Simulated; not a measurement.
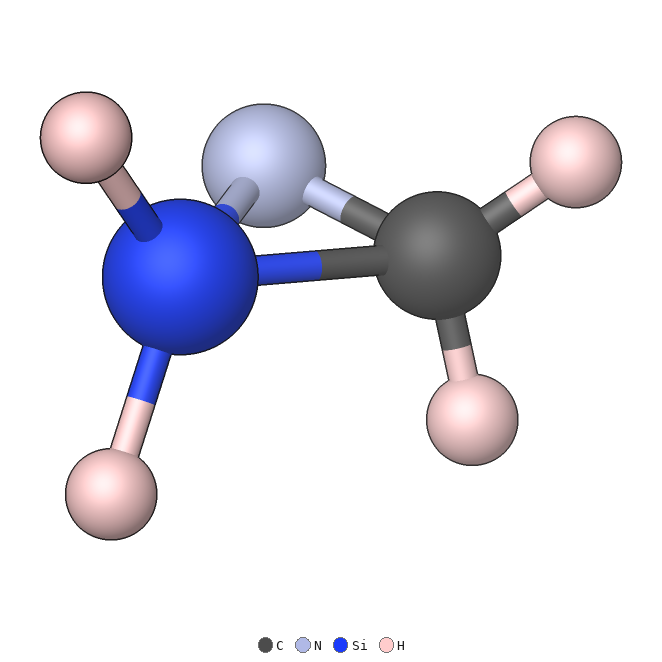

Figure made from data computed with an electronic-structure code.

Every bond is drawn as one stick, whatever its order.

State: neutral, doublet.

Description:

It has 7 atoms: 1 carbon, 4 hydrogen, 1 nitrogen and 1 silicon (CH₄NSi). Its SMILES string is `C1[N][SiH2]1`. Independent rings (smallest set): 1 of 3 members. Among its groups: Si–H bond, Si–N bond. The point group is C1. It is an open-shell species.

Cost: the PBE0-D4/def2-TZVP relaxation behind this (7 atoms in its input) took 41 s (wall time) on 2 threads of Arm Neoverse V1. The host was shared with other jobs. The program was a development build.
